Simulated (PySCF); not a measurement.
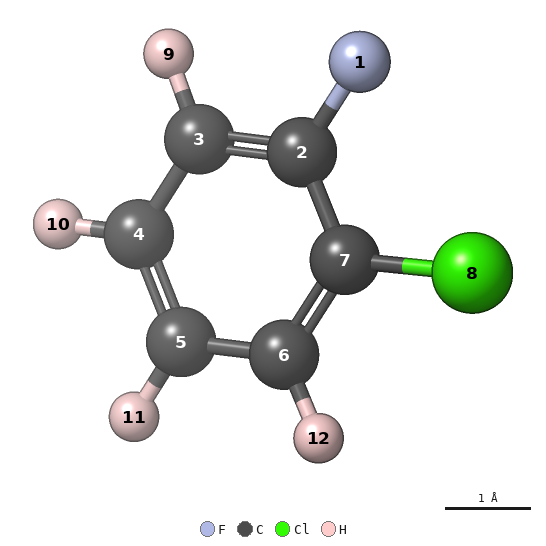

Orthographic view. Atoms fade into the background with distance from the viewer. Computed geometry: PBE0-D3(BJ)/def2-SVP optimisation. No frequency run is at hand to confirm it as a minimum.

Write a Z-matrix (Å, degrees) in the order of the atom numbers, with these reference atoms: 2 to 1; 3 to 2, 1; 4 to 3, 2, 1; 5 to 4, 3, 2; 6 to 5, 4, 3; 7 to 6, 5, 4; 8 to 7, 6, 5; 9 to 3, 2, 1; 10 to 4, 3, 9; 11 to 5, 6, 7; 12 to 6, 5, 11.

```
F  
C    1   1.325
C    2   1.389   1   119.7
C    3   1.393   2   119.6   1   179.8
C    4   1.394   3   120.1   2     0.0
C    5   1.393   4   120.1   3     0.1
C    6   1.394   5   120.0   4    -0.1
Cl   7   1.724   6   121.1   5   179.9
H    3   1.092   2   118.4   1    -0.2
H    4   1.092   3   119.6   9     0.0
H    5   1.092   6   119.5   7   180.0
H    6   1.091   5   121.3  11     0.0
```

Run time: the PBE0-D3(BJ)/def2-SVP geometry optimisation behind this (12 atoms in its input) took 66 s on one thread of Intel Xeon at 2.3 GHz, with a peak memory of 0.61 GiB. The host was shared with other jobs, which can slow a run.
